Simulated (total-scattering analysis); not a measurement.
# Glassy 79Al₂O₃–21SiO₂ (mol %): G(r) peak by peak

64 atoms of glassy 79Al₂O₃–21SiO₂ (mol %) at 300 K were simulated by ab initio molecular dynamics, DFT, PBE, plane waves, PAW, Langevin thermostat, no spin, fixed volume, run in the unnamed code. The density is 2.90 g/cm³, the mean pressure −0.6 GPa. All curves are averages over 1.7 ps. That is long enough for bond lengths and angles, too short for slow changes of the network. How it was made: atoms packed at random with minimum distances, then run at 3200, 1980 and 1060 K in turn at this level with a cheaper basis. In so few picoseconds a glass can't settle as a real one does; its structure stays closer to the melt's.

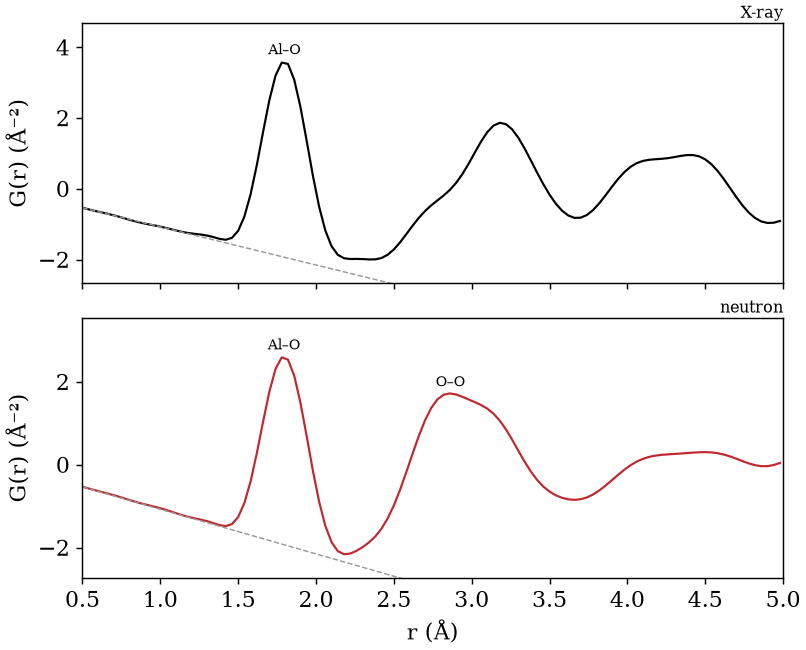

In the X-ray curve the peak at 1.80 Å comes mainly from Al–O pairs. In the neutron curve the peak at 1.79 Å comes mainly from Al–O pairs and that at 2.86 Å from O–O pairs. X-rays bring out Al–Al (20 % of their weight at Q = 0, 6 % for neutrons), neutrons O–O (52 % against 24 %). At small r no two atoms meet, and G(r) follows −4πρ₀r (dashed) with ρ₀ = 0.0857 atoms per Å³. Measured curves are checked by that slope. The curves include the broadening of a measurement up to Q = 20 Å⁻¹ with a Lorch window.

The run (unnamed code, dynamics of 1500 steps, PBE, Al22Si3O39, 64 atoms, k-mesh 1×1×1, cutoff 420 eV) took 5.2 min on 1 × NVIDIA GB200 (shared by up to 3 runs) with 16 threads of Arm Neoverse V2, shared host.
